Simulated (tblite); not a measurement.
**Geometry relaxation of C₇H₁₃GaO (part 1 of 2)**

- system: C₇H₁₃GaO, SMILES C=[C]([GaH2])OCC1CCC1
- method: GFN2-xTB geometry optimisation, gas phase (tblite 0.8.0)

It belongs to a series of runs on one base structure; here: H on C replaced by cBu.

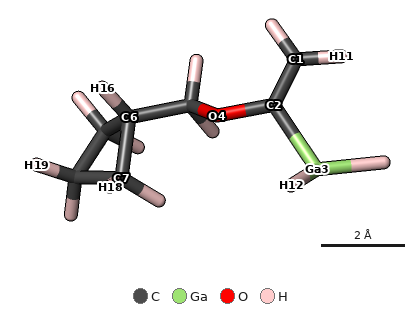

The input geometry (stick view, seen at a tilt; atoms are numbered from 1 in the order of the input). Sticks mark near contacts.

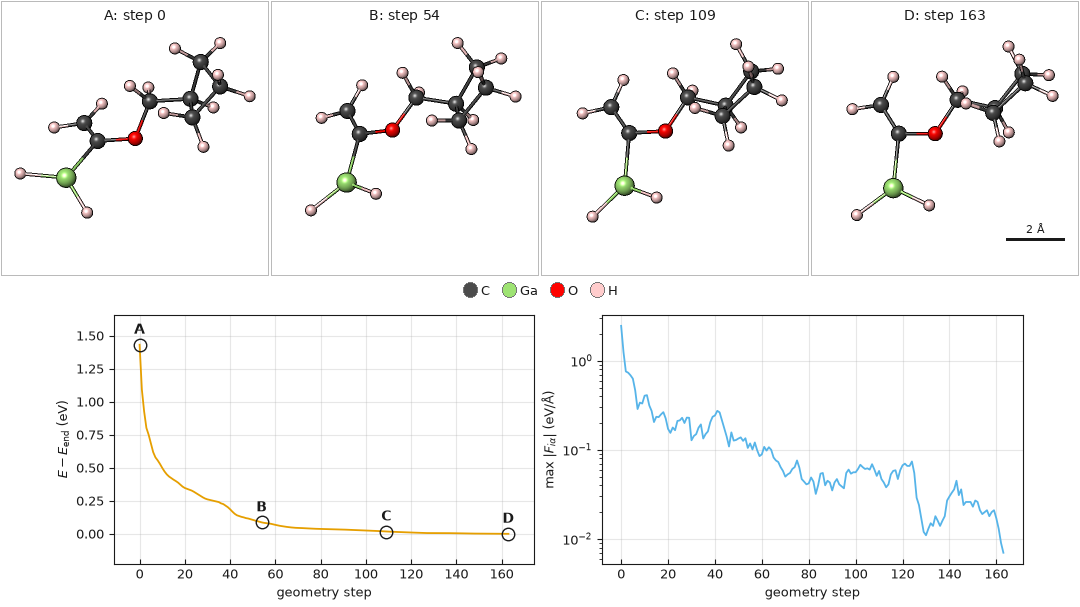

Frames of the relaxation (ball-and-stick view, seen at an oblique angle) above the curves, on which the letters mark them (steps are counted from 0).

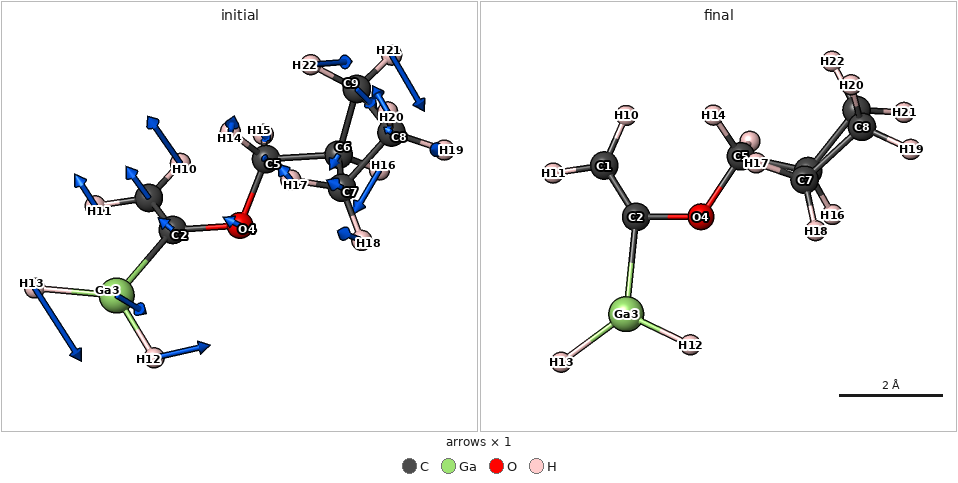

Before (left) and after (right) the relaxation, at one scale (ball-and-stick view, seen at an oblique angle). The blue arrows give the displacements, at true length. The energy falls by 1.432 eV in 163 geometry steps. Largest force component: 2.5 eV/Å at the start, 0.007 eV/Å at the end. H13 moves most after the best rigid fit: 1.79 Å. By element the largest moves are H 1.79 Å, Ga 0.94 Å, C 0.89 Å, O 0.39 Å. Among the contacts that change: Ga3–H12 1.437 → 1.564 Å, C2–Ga3 2.060 → 1.999 Å, Ga3–H13 1.647 → 1.596 Å, C7–C8 1.497 → 1.536 Å. Among the angles that change: Ga3–C2–O4 111.2° → 88.8°, C1–C2–Ga3 124.4° → 143.8°, C2–Ga3–H13 110.6° → 127.5°. (Atoms are counted from 1 in the order of the input.)

The input and output of the run follow.

Input:
```
{"job": {"kind": "relax", "xc": "GFN2-xTB", "basis": "xTB"}, "charge": 0, "multiplicity": 1}
C      3.024100     1.032300     0.227700
C      2.392000    -0.103300     0.105300
Ga     3.211000    -1.808200    -0.710900
O      1.087800    -0.328500     0.538200
C      0.150400     0.637600     0.149500
C     -1.261000     0.379600     0.612100
C     -1.710100    -0.960700     0.045100
C     -3.053600    -0.324900    -0.133500
C     -2.336200     0.994700    -0.243700
H      2.560900     1.929400     0.680500
H      4.042500     1.075300    -0.155200
H      2.967700    -2.925300     0.160300
H      4.612400    -1.456100    -1.501900
H      0.199300     0.669700    -0.976800
H      0.477500     1.621400     0.552300
H     -1.471100     0.544700     1.699100
H     -1.172800    -1.097700    -0.929900
H     -1.654500    -1.805700     0.747600
H     -3.641400    -0.462000     0.816600
H     -3.607900    -0.604800    -1.045000
H     -2.859400     1.861300     0.233400
H     -1.968000     1.150700    -1.272400
```

The first line tells a small driver script what to run in tblite; the rest is the geometry in Å.

Run as:
```bash
OMP_NUM_THREADS=1 python <driver script> task.json out
```

Log:
```
step      E/eV     max force
  0    -728.11127    2.571
  1    -728.45028    1.393
  2    -728.61589    0.801
  3    -728.74059    0.845
  4    -728.79306    0.923
  5    -728.85868    0.824
  6    -728.92433    0.610
  7    -728.96414    0.374
  8    -728.98684    0.351
  9    -729.01349    0.341
 10    -729.04356    0.441
 11    -729.07041    0.413
 12    -729.09248    0.380
 13    -729.10884    0.370
 14    -729.12112    0.249
 15    -729.13271    0.240
 16    -729.14322    0.255
 17    -729.15512    0.366
 18    -729.17034    0.362
 19    -729.18544    0.232
 20    -729.19596    0.184
 21    -729.20213    0.198
 22    -729.20784    0.213
 23    -729.21522    0.210
 24    -729.22451    0.217
 25    -729.23502    0.247
 26    -729.24578    0.247
 27    -729.25656    0.231
 28    -729.26716    0.241
 29    -729.27602    0.241
 30    -729.28203    0.137
 31    -729.28597    0.174
 32    -729.28961    0.163
 33    -729.29329    0.182
 34    -729.29754    0.195
 35    -729.30236    0.162
 36    -729.31215    0.162
 37    -729.31775    0.191
 38    -729.32992    0.233
 39    -729.34119    0.238
 40    -729.35686    0.326
 41    -729.37478    0.360
 42    -729.39082    0.301
 43    -729.40232    0.219
 44    -729.40837    0.223
 45    -729.41417    0.162
 46    -729.41817    0.126
 47    -729.42380    0.157
 48    -729.42687    0.140
 49    -729.43212    0.139
 50    -729.43712    0.136
 51    -729.44202    0.161
 52    -729.44689    0.156
 53    -729.45175    0.150
 54    -729.45617    0.117
 55    -729.45962    0.123
 56    -729.46214    0.115
 57    -729.46411    0.124
 58    -729.46670    0.127
 59    -729.47106    0.106
 60    -729.47484    0.109
 61    -729.47889    0.112
 62    -729.48223    0.115
 63    -729.48517    0.116
 64    -729.48777    0.104
 65    -729.49023    0.099
 66    -729.49247    0.103
 67    -729.49439    0.086
 68    -729.49603    0.071
 69    -729.49737    0.070
 70    -729.49830    0.054
 71    -729.49892    0.058
 72    -729.49948    0.060
 73    -729.50019    0.066
 74    -729.50114    0.066
 75    -729.50228    0.078
 76    -729.50338    0.065
 77    -729.50419    0.061
 78    -729.50475    0.050
 79    -729.50519    0.048
 80    -729.50568    0.044
 81    -729.50623    0.062
 82    -729.50676    0.054
 83    -729.50721    0.039
 84    -729.50765    0.050
 85    -729.50816    0.063
 86    -729.50877    0.058
 87    -729.50936    0.045
 88    -729.50982    0.050
 89    -729.51021    0.047
 90    -729.51064    0.047
 91    -729.51121    0.048
 92    -729.51190    0.055
 93    -729.51254    0.053
 94    -729.51304    0.049
 95    -729.51349    0.050
 96    -729.51400    0.059
 97    -729.51464    0.068
 98    -729.51546    0.057
 99    -729.51615    0.059
100    -729.51679    0.061
101    -729.51769    0.068
102    -729.51884    0.075
103    -729.51994    0.070
104    -729.52072    0.065
105    -729.52131    0.062
106    -729.52203    0.063
107    -729.52311    0.080
108    -729.52448    0.077
109    -729.52549    0.067
110    -729.52609    0.068
111    -729.52680    0.057
112    -729.52739    0.051
113    -729.52803    0.040
114    -729.52846    0.044
115    -729.52912    0.054
116    -729.52980    0.060
117    -729.53050    0.061
118    -729.53110    0.051
119    -729.53175    0.059
120    -729.53249    0.069
121    -729.53330    0.087
122    -729.53407    0.092
123    -729.53475    0.089
124    -729.53541    0.078
125    -729.53612    0.065
126    -729.53667    0.033
127    -729.53698    0.027
128    -729.53714    0.024
129    -729.53723    0.015
130    -729.53730    0.014
131    -729.53736    0.013
132    -729.53742    0.015
133    -729.53747    0.015
134    -729.53753    0.018
135    -729.53759    0.018
136    -729.53766    0.020
137    -729.53775    0.020
138    -729.53787    0.021
139    -729.53805    0.031
140    -729.53830    0.033
141    -729.53866    0.042
142    -729.53908    0.047
143    -729.53952    0.055
144    -729.53987    0.044
145    -729.54024    0.044
146    -729.54056    0.030
147    -729.54079    0.028
148    -729.54094    0.030
149    -729.54111    0.032
150    -729.54129    0.024
151    -729.54146    0.031
152    -729.54160    0.031
153    -729.54173    0.026
154    -729.54187    0.023
155    -729.54201    0.026
156    -729.54213    0.023
157    -729.54223    0.024
158    -729.54236    0.025
159    -729.54251    0.024
160    -729.54266    0.022
161    -729.54276    0.016
162    -729.54280    0.010
163    -729.54282    0.007
```

Trajectory as extended XYZ (Å, eV, eV/Å), 10 of the 164 frames kept, from step=0 to step=163:
```
22
Properties=species:S:1:pos:R:3:forces:R:3 step=0 energy=-728.11127
C     3.0241    1.0323    0.2277    0.4510   1.6270   0.0900
C     2.3920   -0.1033    0.1053   -0.8370  -1.3110  -0.3730
Ga    3.2110   -1.8082   -0.7109    0.6380   2.4640  -0.3640
O     1.0878   -0.3285    0.5382    0.2370  -0.8520   0.2420
C     0.1504    0.6376    0.1495    0.8150   1.6670  -0.0070
C    -1.2610    0.3796    0.6121    1.3420  -0.4540   0.2100
C    -1.7101   -0.9607    0.0451    0.6020  -1.0950   0.6090
C    -3.0536   -0.3249   -0.1335   -1.7400  -0.7380  -0.6240
C    -2.3362    0.9947   -0.2437   -0.9510   1.6200   0.6080
H     2.5609    1.9294    0.6805    0.5850  -0.4770  -0.2960
H     4.0425    1.0753   -0.1552   -0.2330   0.2110   0.1820
H     2.9677   -2.9253    0.1603   -0.3820  -1.9660   0.8160
H     4.6124   -1.4561   -1.5019   -0.3640  -0.3490   0.0420
H     0.1993    0.6697   -0.9768   -0.2780   0.2670   0.6480
H     0.4775    1.6214    0.5523   -0.0920  -0.1050  -0.3300
H    -1.4711    0.5447    1.6991    0.5430  -0.3270  -0.8720
H    -1.1728   -1.0977   -0.9299   -0.5400  -0.4340   0.9870
H    -1.6545   -1.8057    0.7476    0.1830  -0.0130  -0.6850
H    -3.6414   -0.4620    0.8166    0.2380   0.3530  -1.1600
H    -3.6079   -0.6048   -1.0450   -0.2320  -0.1190   0.6170
H    -2.8594    1.8613    0.2334    0.4610  -0.3330  -0.9020
H    -1.9680    1.1507   -1.2724   -0.4470   0.3630   0.5630
22
Properties=species:S:1:pos:R:3:forces:R:3 step=18 energy=-729.17034
C     3.0796    1.1556    0.1852    0.0230  -0.0430  -0.0260
C     2.4719   -0.0311    0.2034   -0.0560   0.1320  -0.0730
Ga    3.3185   -1.7579   -0.4022    0.1700   0.2650  -0.1780
O     1.1384   -0.2893    0.4187    0.0510   0.0910   0.0180
C     0.2034    0.7515    0.1213    0.0300  -0.2390   0.0540
C    -1.1976    0.3190    0.5301   -0.0500   0.1160   0.0130
C    -1.7526   -1.0440    0.0745    0.0020   0.1350   0.0240
C    -3.1046   -0.3591   -0.1786    0.0770   0.0290  -0.0130
C    -2.3850    0.9963   -0.1870    0.1330  -0.0400   0.0360
H     2.6303    2.1059    0.4451   -0.0470  -0.0940  -0.1770
H     4.1354    1.1806   -0.0631   -0.0700  -0.0430   0.1310
H     2.9008   -3.2240   -0.0876   -0.1990  -0.1310   0.0900
H     4.5492   -1.6503   -1.4382   -0.0680   0.0030   0.1520
H     0.2614    0.9357   -0.9567   -0.0730   0.0630  -0.1660
H     0.4481    1.6850    0.6380    0.1080  -0.0450   0.0880
H    -1.2904    0.4211    1.6123   -0.0120  -0.0440   0.0310
H    -1.2973   -1.3754   -0.8560    0.0870  -0.0860   0.0690
H    -1.7304   -1.8390    0.8198    0.0260   0.0300  -0.1670
H    -3.7642   -0.4521    0.6755   -0.1440  -0.0360   0.0960
H    -3.6418   -0.6351   -1.0808   -0.0030  -0.0270  -0.0500
H    -2.8688    1.8284    0.3249    0.0410  -0.0760  -0.0380
H    -2.1146    1.2976   -1.2000   -0.0280   0.0420   0.0880
22
Properties=species:S:1:pos:R:3:forces:R:3 step=36 energy=-729.31215
C     3.0572    1.2153    0.0671    0.0430   0.0620  -0.0350
C     2.5004    0.0121    0.1498   -0.0590   0.0880  -0.0270
Ga    3.2817   -1.7552   -0.2846    0.0610  -0.0020  -0.1500
O     1.1710   -0.3247    0.1269   -0.0530   0.0450  -0.0130
C     0.2160    0.7341    0.0834    0.0100  -0.0520   0.0770
C    -1.1577    0.2807    0.5699    0.0150   0.0580  -0.0400
C    -1.7198   -1.0646    0.0755    0.0880   0.0200  -0.0070
C    -3.0595   -0.3770   -0.2105    0.0270   0.0300  -0.0350
C    -2.3627    0.9837   -0.0885    0.0730   0.0240   0.0790
H     2.5397    2.1596   -0.0149   -0.0270  -0.0060   0.0830
H     4.1364    1.2607    0.1135   -0.0100   0.0410  -0.0510
H     2.4501   -3.0646   -0.1372   -0.0740  -0.0810   0.0450
H     4.6397   -1.7832   -1.1270   -0.0260  -0.1020   0.1190
H     0.1549    1.1167   -0.9466    0.0280  -0.0750   0.0340
H     0.5655    1.5406    0.7348    0.0200   0.1230  -0.0110
H    -1.1931    0.3491    1.6609   -0.0150  -0.0600  -0.0870
H    -1.2295   -1.4076   -0.8297    0.0940  -0.0230  -0.0640
H    -1.7269   -1.8716    0.8016   -0.0040  -0.0320   0.0240
H    -3.7878   -0.5465    0.5768   -0.0540   0.0180   0.0430
H    -3.5178   -0.5915   -1.1692   -0.0550  -0.0490  -0.1000
H    -2.8727    1.7396    0.5018   -0.0030   0.0380   0.0560
H    -2.0955    1.4139   -1.0554   -0.0800  -0.0660   0.0610
```

Time and hardware: the GFN2-xTB geometry optimisation behind this (22 atoms in its input) needed 2.4 s of wall time on one thread of Arm Neoverse N1, with a peak memory of 0.18 GiB. The host was shared with other jobs, which can slow a run.
